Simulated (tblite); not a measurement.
```xyz
17
charge 0, multiplicity 1
Cl   -3.2857    1.5932    1.4400
Si   -2.7674    0.1654    0.0613
B    -0.9669    0.5354   -0.6252
C     0.2496    0.4849    0.3330
C     1.6457    0.9941   -0.0999
Si    2.3379   -0.7795   -0.0897
C     0.4617   -1.0667    0.1747
H    -2.9345   -1.1071    0.7875
H    -3.8865    0.1787   -0.8941
H    -0.7581    0.7003   -1.7703
H     0.0782    0.7187    1.3829
H     2.0771    1.7072    0.5990
H     1.6248    1.4725   -1.0773
H     3.1485   -1.1440    1.0729
H     2.8924   -1.3293   -1.3265
H    -0.0350   -1.4743   -0.7096
H     0.1113   -1.6375    1.0303
```

What structure does this define?

Formula C₃H₁₀BClSi₂. As SMILES it reads `Cl[SiH2]BC1C[SiH2]C1`. Independent rings (smallest set): 1 of 4 members. Among its groups: Si–H bond, B–H bond. The point group is C1. Coordination, clear cases only: 1 Si tetrahedral; 1 B trigonal planar.

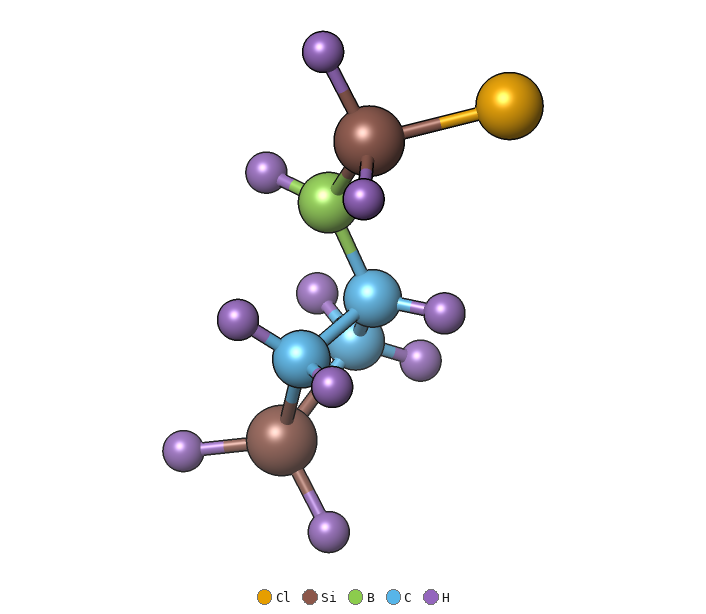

Figure made from data computed with tblite.

Time and hardware: the GFN2-xTB harmonic vibrations run behind this (17 atoms in its input) took 2.5 s on one thread of Intel Xeon at 2.5 GHz, with a peak memory of 0.18 GiB. The host was shared with other jobs.
